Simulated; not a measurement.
## Run report: W, single-point calculation

The run: single-point calculation of W (P-3m1, 9 atoms in the cell). Method and program: DFT PBE, scalar-relativistic, plane waves, PAW, no spin polarisation.

The structure was built on a prototype by a generator; it need not be a known phase. It belongs to a series of runs on one base structure; here: stacking ABCBCBCBC, relaxed, on a denser mesh. Figures and captions count atoms from 1; the log counts them from 0 in places.

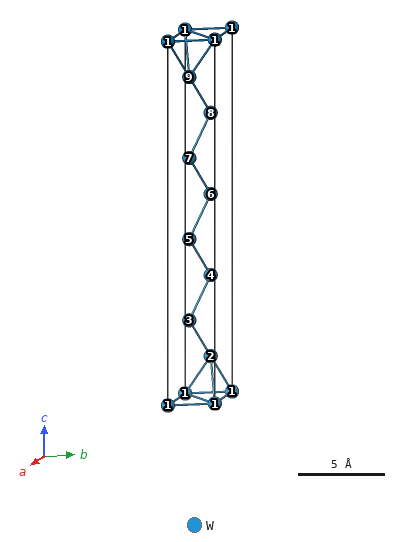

**Figure 1.** The structure (ball-and-stick view of the cell of the calculation, seen slightly off an axis; atoms are numbered from 1 in the order of the input). Near neighbours in the crystal (not all of them lie inside the picture): W has 12 W at 2.78 to 2.95 Å.

### Key numbers

```tsv
quantity	value
outcome	converged
space group (tolerance 0.01 Å)	P-3m1 (164)
electrons treated	126
free energy	−93459.0307 eV
Fermi energy	21.240 eV
gap on the k-point mesh	none (metallic)
pressure	0.08 GPa
largest force (length of the vector)	0.011 eV/Å
hardware	1 thread of AMD EPYC (Zen 3), 189 GiB of memory available, shared host
wall time	5.3 min
peak memory	2.3 GiB
```

Spin–orbit coupling is left out, which matters for W.

### Input
```yaml
crystal:
  lattice:
    - [2.7820643365, 0.0, 0.0]
    - [-1.3910321683, 2.4093383904, 0.0]
    - [0.0, 0.0, 22.1598792369]
  atoms:
    - { symbol: W, position: [0.0, 0.0, 0.0] }
    - { symbol: W, position: [0.3333333333, 0.6666666667, 0.1102625837] }
    - { symbol: W, position: [0.6666666667, 0.3333333333, 0.2211598088] }
    - { symbol: W, position: [0.3333333333, 0.6666666667, 0.3327866144] }
    - { symbol: W, position: [0.6666666667, 0.3333333333, 0.4443256285] }
    - { symbol: W, position: [0.3333333333, 0.6666666667, 0.5556743715] }
    - { symbol: W, position: [0.6666666667, 0.3333333333, 0.6672133856] }
    - { symbol: W, position: [0.3333333333, 0.6666666667, 0.7788401912] }
    - { symbol: W, position: [0.6666666667, 0.3333333333, 0.8897374163] }
basis:
  ecutwfc: 420
kpoints:
  mp_grid: { grid: [30, 30, 4] }
hamiltonian:
  xc: pbe
scf:
  occupations: { method: gaussian, width: 0.1 }
output:
  forces: true
  stress: true
  eigenvalues: true
```

Command:
```bash
dft run input.yaml --threads 1 --pin off --max-ram 2560MiB --backend cpu --events-out ev --progress --plain --runs-dir out
```

### Log
```
Engine: dft, x86_64-unknown-linux-gnu
Pseudopotentials: kind: paw
Pseudopotential: W, paw, valence charge 14, recommended cutoff 420 eV (normal), W.paw
Functional definition: PBE
  parameter kappa = 0.804
  parameter beta = 0.06672455060314922
  exchange = pbe_x(kappa = kappa, mu = beta*pi^2/3)
  correlation = pbe_c(beta = beta)
Crystal: 9 atoms, lattice volume = 148.536 Å³
Basis set: ecut = 420 eV, 2919 PW (Γ), exchange–correlation on 40×40×300 points (8 copies of the dense FFT grid, shifted against one another)
Bands: 76, of which v1, the nominal top of the filled ones, is band 63 counted from 1 (62 counted from 0)
Symmetry: 12 space group operations
Space group: P-3m1 (ITA 164), of the structure as read, at distance tolerance 5.3e-5 Å
k-points: 348 of 3600
Non-local potential: W, projectors of the file, l = 0: 3, l = 1: 2, l = 2: 2, l = 3: 1
PAW form: soft (Blöchl's): semilocal exchange-correlation on the pseudo side does not see the compensation charge
PAW one-centre angular grid: W, 590 points (default); XC on 64 Gauss nodes
Initial density: superposition of atomic densities (neutral atoms: chi_scale 0, normalization atom), corrected by the library's trained network
Initial wavefunctions: pseudopotential atomic-orbital guess
Functional: x = pbe(κ = 0.804, μ = 0.2195149727645171), c = pbe(β = 0.06672455060314922)
SCF iter   1: F=—  HF=-93459.044288 eV  |F-HF|=—  |Δ(HF+E_count)|=         —  Δρ=6.30e-3  dr2=1.94e-1  ethr=1.77e-3  ⟨swp⟩=4.3  Hψ=96781  notcnv=0  defer=49
preconditioner: auto → Kerker (q_TF=auto, 2.654 Å⁻¹)  [metal: Δε(μ)=0.001 eV  Ē_g=4.626 eV  σ=0.100 eV  W_gap=0.00  n_scr=36 (ndim 8)  ℏωp=22.4 eV  f_vac=0.000  D(μ)=8.95/eV (n_scr^D=112)]
SCF iter   2: F=—  HF=-93459.035782 eV  |F-HF|=—  |Δ(HF+E_count)|=   8.51e-3  Δρ=3.90e-3  dr2=6.62e-2  ethr=1.54e-4  ⟨swp⟩=1.0  Hψ=30624  notcnv=0  defer=54
SCF iter   3: F=—  HF=-93459.030789 eV  |F-HF|=—  |Δ(HF+E_count)|=   4.99e-3  Δρ=5.14e-4  dr2=4.43e-4  ethr=5.25e-5  ⟨swp⟩=1.0  Hψ=24965  notcnv=0  defer=54
SCF iter   4: F=—  HF=-93459.030711 eV  |F-HF|=—  |Δ(HF+E_count)|=   7.77e-5  Δρ=1.05e-4  dr2=1.85e-5  ethr=3.51e-7  ⟨swp⟩=2.0  Hψ=34342  notcnv=0  defer=54
SCF iter   5: F=—  HF=-93459.030694 eV  |F-HF|=—  |Δ(HF+E_count)|=   1.68e-5  Δρ=1.46e-5  dr2=2.54e-7  ethr=1.47e-8  ⟨swp⟩=2.4  Hψ=35944  notcnv=0  defer=54
SCF iter   6: F=-93459.030694 eV  HF=-93459.030694 eV  |F-HF|=3.25e-9  |Δ(HF+E_count)|=   2.93e-8  Δρ=3.31e-6  dr2=1.28e-8  ethr=7.94e-11  ⟨swp⟩=9.2  Hψ=99956  notcnv=0
SCF 1 converged in 6 iterations: F = -93459.030694 eV  dr2 = 1.28e-8
  greatest PAW one-centre occupation: 1.000 electrons in one spin orbital (limit 2), on the W atom at site 7 (counted from 0), in its partial waves of l = 0
```

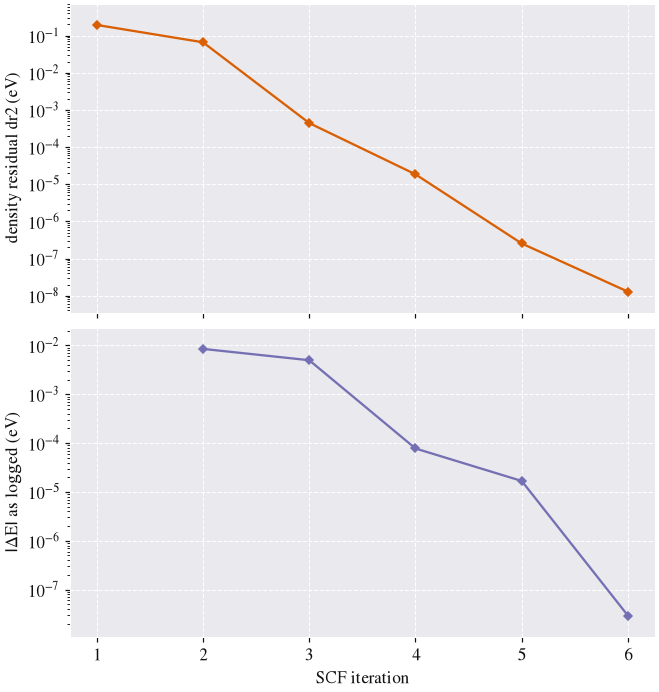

**Figure 2.** Convergence of the self-consistent field: density residual dr2 and size of the energy change against the SCF iteration. The residual falls at every step.

```
SCF converged after 6 iterations
Free energy (F): -93459.030694 eV
Harris-Foulkes:  -93459.030694 eV  (|F-HF|=3.25e-9)
Internal energy: -93458.986441 eV  (E = F + TS)
E sigma→0 (E₀):  -93459.008568 eV
Entropy (-TS):   -0.044253 eV (-4.917 meV/atom)
Fermi energy:    21.239776 eV
--- Per-component energies (eV) ---
  E_band       = -845.336278
  E_kinetic    = 4041.689125
  E_local      = -5686.210772  (includes V_loc(G=0)·N_el)
  E_nonlocal   = 6.775587
  E_hartree    = 2029.842633
  E_xc         = -2398.084863
  E_vxc        = -2143.442482  (∫ρ·V_xc dr)
  E_paw        = -77061.867633  (= ΣΔE_a)
  E_vpaw       = -1123.831522  (= ΣTr[D̂ρ^β])
  E_aug_tail   = -0.000527  (compensation charges beyond the density's cutoff)
  E_ewald      = -14391.129991
  E_smearing   = -0.044253  (= −TS)
  E_closure    = 0.000000  (closes the sum)
  Σ components = -93459.030694   (vs F -93459.030694, Δ=0.00e0)
--- Forces (eV/Å), atoms counted from 1 ---
  atom   1  W      0.00000000     0.00000000     0.00000000
  atom   2  W      0.00000000    -0.00000000     0.01050873
  atom   3  W     -0.00000000     0.00000000    -0.00424443
  atom   4  W     -0.00000000    -0.00000000     0.00220743
  atom   5  W      0.00000000     0.00000000    -0.00589687
  atom   6  W      0.00000000    -0.00000000     0.00589687
  atom   7  W      0.00000000     0.00000000    -0.00220743
  atom   8  W      0.00000000    -0.00000000     0.00424443
  atom   9  W     -0.00000000     0.00000000    -0.01050873
  max |Σ_I F_I| component: 1.62e-17 eV/Å
--- Stress (GPa, compression-positive) ---
        0.053254      -0.000000      -0.000000
       -0.000000       0.053254       0.000000
       -0.000000       0.000000       0.122739
  P = ⅓ Tr σ = 0.0764 GPa (0.764 kbar)
--- Band table (eV; the first three rows and the last of 348) ---
  k-point 0: bands = ["-52.4585", "-52.4536", "-52.4385", "-52.4249", "-52.4194", "-52.4054", "-52.3932", "-52.3846", "-52.3640", "-17.1853", "-17.1793", "-16.9912", "-16.9866", "-16.6852", "-16.6819", "-16.4145", "-16.3960", "-16.2871", "-16.1299", "-16.1299", "-16.1248", "-16.1248", "-16.1046", "-16.1046", "-16.0981", "-16.0981", "-16.0734", "-16.0734", "-16.0697", "-16.0697", "-16.0441", "-16.0441", "-16.0425", "-16.0425", "-16.0173", "-16.0173", "12.2060", "12.6666", "12.6711", "13.8349", "13.8368", "14.9587", "14.9598", "15.3652", "15.3690", "19.1449", "19.1544", "19.4166", "19.4518", "19.5550", "19.5606", "19.6536", "20.6876", "20.6876", "20.7136", "20.7763", "20.7788", "20.7788", "20.7791", "20.7791", "20.8045", "20.8045", "20.9665", "20.9665", "21.0165", "21.0165", "21.0554", "21.0554", "21.2338", "21.2338", "21.3288", "21.3288", "23.3300", "23.3300", "23.5804", "23.5804"]
  k-point 1: bands = ["-52.4583", "-52.4539", "-52.4376", "-52.4276", "-52.4162", "-52.4072", "-52.3923", "-52.3849", "-52.3640", "-17.2021", "-17.1501", "-17.0522", "-16.9183", "-16.7634", "-16.6055", "-16.4643", "-16.3579", "-16.2934", "-16.1302", "-16.1302", "-16.1240", "-16.1240", "-16.1073", "-16.1073", "-16.0939", "-16.0939", "-16.0793", "-16.0793", "-16.0647", "-16.0647", "-16.0473", "-16.0473", "-16.0403", "-16.0403", "-16.0173", "-16.0173", "12.2357", "12.4710", "12.9136", "13.5090", "14.1616", "14.7382", "15.1266", "15.3210", "15.3912", "19.1522", "19.1910", "19.3425", "19.3524", "19.5138", "19.6426", "19.8295", "20.4630", "20.6857", "20.6857", "20.7703", "20.7703", "20.7865", "20.7865", "20.8206", "20.8206", "20.9212", "20.9212", "20.9407", "21.0540", "21.0540", "21.0638", "21.0638", "21.2120", "21.2120", "21.3369", "21.3369", "23.3193", "23.3193", "23.5986", "23.5986"]
  k-point 2: bands = ["-52.4582", "-52.4542", "-52.4364", "-52.4298", "-52.4118", "-52.4110", "-52.3915", "-52.3853", "-52.3640", "-17.2086", "-17.1082", "-17.1047", "-16.8432", "-16.8416", "-16.5364", "-16.5266", "-16.3337", "-16.3043", "-16.1305", "-16.1305", "-16.1231", "-16.1231", "-16.1092", "-16.1092", "-16.0878", "-16.0878", "-16.0858", "-16.0858", "-16.0615", "-16.0615", "-16.0497", "-16.0497", "-16.0393", "-16.0393", "-16.0173", "-16.0173", "12.3139", "12.3362", "13.1964", "13.1979", "14.4675", "14.4687", "15.2395", "15.2489", "15.3985", "19.2127", "19.2149", "19.2551", "19.2707", "19.5522", "19.6260", "20.1277", "20.1601", "20.6839", "20.6839", "20.7695", "20.7695", "20.7851", "20.7851", "20.8598", "20.8598", "20.8692", "20.8692", "21.0095", "21.0559", "21.0559", "21.0999", "21.0999", "21.1845", "21.1845", "21.3433", "21.3433", "23.3097", "23.3097", "23.6149", "23.6149"]
  k-point 347: bands = ["-52.3226", "-52.3226", "-52.3187", "-52.3187", "-52.3084", "-52.3084", "-52.2845", "-52.2845", "-52.2842", "-16.9793", "-16.9793", "-16.9730", "-16.9694", "-16.9694", "-16.9473", "-16.9392", "-16.9032", "-16.9032", "-16.8982", "-16.8982", "-16.8726", "-16.8649", "-16.8093", "-16.8093", "-16.7921", "-16.7869", "-16.7514", "-16.5588", "-16.5588", "-16.5078", "-16.5078", "-16.4720", "-16.4720", "-16.4651", "-16.4450", "-16.4450", "17.3975", "17.5045", "17.6592", "17.6592", "17.9667", "17.9667", "17.9716", "18.0327", "18.0327", "18.0511", "18.4079", "18.4079", "18.5122", "18.5122", "18.5579", "18.6517", "18.8246", "18.8719", "19.7439", "19.7439", "19.8240", "19.8240", "19.8543", "19.8543", "19.8599", "19.9298", "19.9298", "21.5465", "21.5574", "21.6718", "22.0221", "22.3309", "22.3309", "22.4867", "23.3804", "23.9665", "24.6415", "24.6415", "24.8024", "24.8024"]
```
